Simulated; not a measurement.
# C2H8N2OSi: what the fields show

Input file:

```
crystal:
  periodic: [false, false, false]
  atoms:
    - { symbol: C, position_ang: [-2.4463, 0.7864, 0.3601] }
    - { symbol: C, position_ang: [-1.4236, 0.2824, -0.226] }
    - { symbol: "N", position_ang: [-0.3223, -0.1387, 0.406] }
    - { symbol: Si, position_ang: [1.1728, -0.9143, -0.038] }
    - { symbol: "N", position_ang: [1.8284, 0.2142, -1.0331] }
    - { symbol: O, position_ang: [2.0559, -0.9549, 1.2889] }
    - { symbol: H, position_ang: [-3.3186, 1.1397, -0.2479] }
    - { symbol: H, position_ang: [-2.5157, 1.004, 1.4131] }
    - { symbol: H, position_ang: [-1.3989, 0.1659, -1.2645] }
    - { symbol: H, position_ang: [-0.3504, -0.0859, 1.4556] }
    - { symbol: H, position_ang: [0.8834, -2.2125, -0.687] }
    - { symbol: H, position_ang: [1.364, 0.2089, -1.8928] }
    - { symbol: H, position_ang: [1.5206, 1.1472, -0.6303] }
    - { symbol: H, position_ang: [2.9376, -0.6716, 1.1247] }
basis:
  gaussian: { orbitals: def2-SVP }
hamiltonian:
  xc: pbe
  dispersion: d4
relax:
  f_tol: 0.02
  max_steps: 50
output:
  orbitals: {}
```

Launched as:

```sh
dft run input.yaml --threads 2 --pin off --max-ram 3072MiB --backend cpu --events-out ev --progress --plain --runs-dir out
```

The fields are those of the relaxed geometry.

All numbers below come from an electronic-structure code, RKS PBE-D4/def2-SVP.

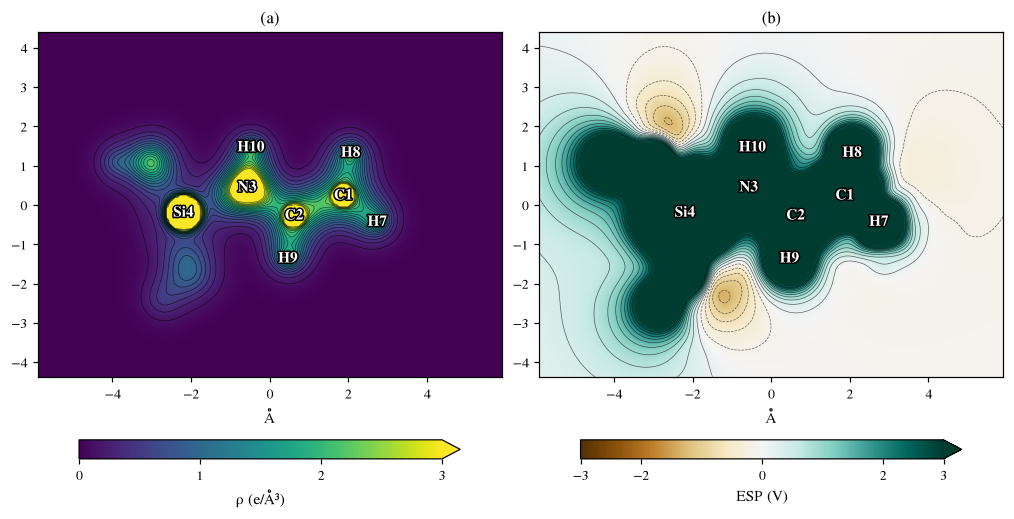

Figure 1. (a) total electron density; (b) electrostatic potential on the plane of atoms N3, C2 and H9.

Q: Describe what can be read from this map.

A: Atoms in the plane: C, N, Si and H.
C–C (1.35 Å): the density is about 2.2 e/Å³ at the midpoint.
C–N (1.39 Å): ρ at the midpoint is about 2.1 e/Å³.
Si–N (1.74 Å): the density is about 1 e/Å³ at the midpoint.
N–H (1.02 Å): ρ at the midpoint is about 2.8 e/Å³.
C–H (1.10 Å): ρ is about 1.9 e/Å³ halfway.
In this plane, outside the dense part of the molecule, the potential is most negative (−1.3 V) near N5, which lies off the plane.

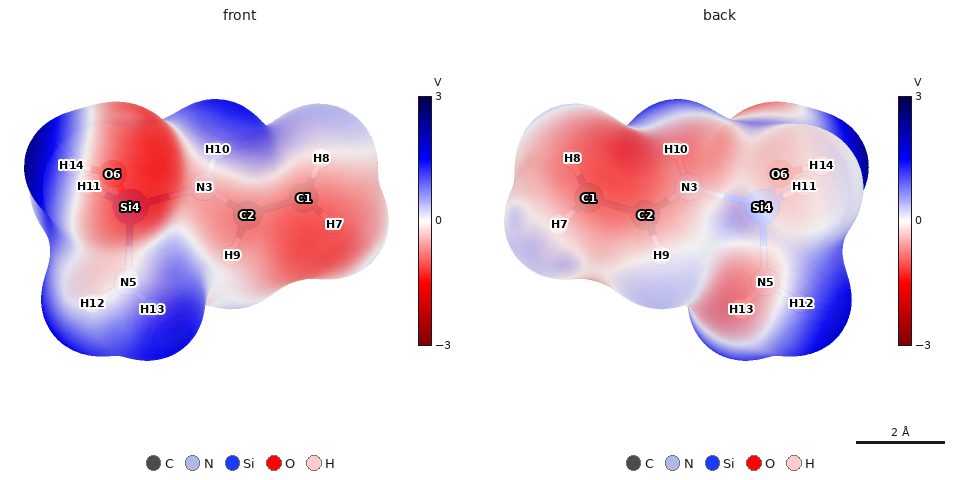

Figure 2. The molecular electrostatic potential painted on the density surface at 0.002 e/bohr³, seen from the front and from behind; red is negative and blue positive.

Q: Where is the surface potential most negative and most positive?

A: The most negative region (about −1.4 V, or −32 kcal/mol for a unit charge) lies over O6, the most positive (about +2.3 V, or +53 kcal/mol for a unit charge) over H14. O6 is a likely acceptor of a hydrogen bond.

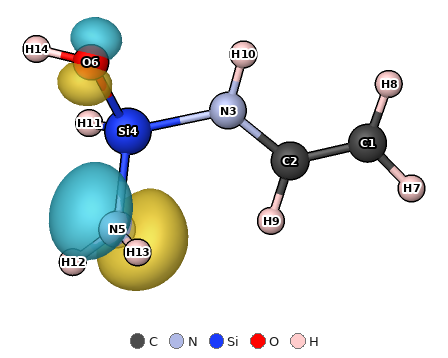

Figure 3. The HOMO−1 at ±0.2 Å⁻³ᐟ² (yellow and cyan are the two phases), seen across its widest extent.

Q: Where does this orbital lie, and at what energy?

A: Its weight (Hirshfeld) is mainly on N5 (about 65 %) and O6 (about 10 %); largely a lone pair of N5. Its energy is −6.03 eV.

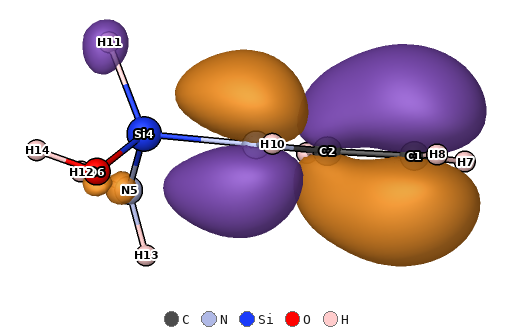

Figure 4. The HOMO at ±0.1 Å⁻³ᐟ² (orange and purple are the two phases), seen from one side.

Q: Describe this orbital and give its energy.

A: Its weight (Hirshfeld) is mainly on C1 (about 40 %), N3 (about 25 %) and C2 (about 20 %). Its energy is −4.56 eV.

Cost: the PBE-D4/def2-SVP relaxation behind this (14 atoms in its input) took 59 s of wall time on 2 threads of Arm Neoverse V1, with a peak memory of 0.17 GiB. The host was shared, so the time is rough. The program was a development build.
